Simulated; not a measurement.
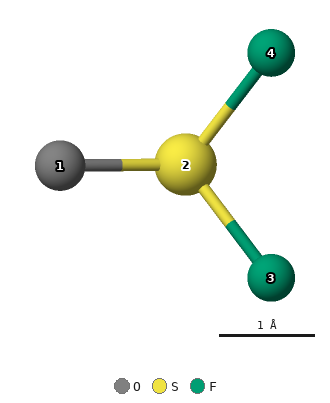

Fig. 1: The structure (ball-and-stick view, seen on its broad side; atoms are numbered from 1 in the order of the input). Bond lengths as drawn: F–S 1.56 Å and O–S 1.45 Å.

## Run report: SOF$_{2}$ (charge +1), single-point calculation

SOF$_{2}$, charge +1, multiplicity 2, computed with B2PLYP/def2-TZVPP, UKS.

The geometry was optimised with r2SCAN/def2-SVP.

**The input**
```yaml
crystal:
  periodic: [false, false, false]
  atoms:
    - symbol: O
      position_ang: [0.965298, 0.030187, -1.092111]
    - symbol: S
      position_ang: [-0.112523, -0.325974, -0.191595]
    - symbol: F
      position_ang: [-1.180725, 0.789742, -0.007151]
    - symbol: F
      position_ang: [0.327949, -0.493955, 1.290857]
basis:
  gaussian:
    orbitals: def2-TZVPP
total_charge: 1
magnetization:
  spin_polarized: true
  initial_magnetization: 1
hamiltonian:
  xc: {name: B2PLYP}
correlation:
  frozen_orbitals: {F: 1, O: 1, S: 5}
```

Command:
```bash
dft run input.yaml --threads 1 --pin off --max-ram 3480MiB --events-out events.jsonl --progress --plain --runs-dir runs
```

**Log**
```
Functional definition: B2PLYP
  name "B2PLYP"
  parameter a = 0.53
  parameter c = 0.27
  exchange = (1 - a)*b88_x + a*exact_x
  correlation = (1 - c)*lyp_c + c*(mp2_os + mp2_ss)
874 factors; integrals over basis functions are off by at most 6.5e-4 eV
mean field evaluation 1: about -18281.5618 eV, gradient 5.8e1 eV
mean field evaluation 2: about -18281.7217 eV, gradient 5.8e1 eV
mean field evaluation 4: about -18291.3067 eV, gradient 1.2e1 eV
mean field evaluation 8: about -18291.9233 eV, gradient 1.0e0 eV
mean field evaluation 16: about -18291.9631 eV, gradient 1.0e-2 eV
mean field evaluation 32: about -18290.1679 eV, gradient 2.6e-1 eV
mean field -18291.96312321 eV, -672.2172460401 hartree, gradient 7.4e-6 eV, S^2 0.776626; 1 other end points of the search recorded, 0 dependent functions left out
8 core orbitals not correlated: weight in the atoms' cores, before any rotation towards them, 1.000 or more for the frozen orbitals, at most 0.000 for the correlated occupied ones
reference -18291.96322326 eV, -672.2172497169 hartree; 13, 12 occupied and 114, 115 virtual orbitals, 874 factors
second order -29.69758050 eV of doubles, -0.00000000 eV of singles
Total energy: -18299.98157000 eV, -672.5119185244 hartree
```

**Key numbers**

```tsv
quantity	value
outcome	converged
total energy	−672.511919 hartree
SCF energy	−672.217250 hartree
basis functions	135
⟨S²⟩	0.777
SCF solution under orbital rotations	stable
hardware	1 thread of Arm Neoverse V2, 24 GiB of memory available, shared host
wall time	8.7 s
peak memory	0.28 GiB
```
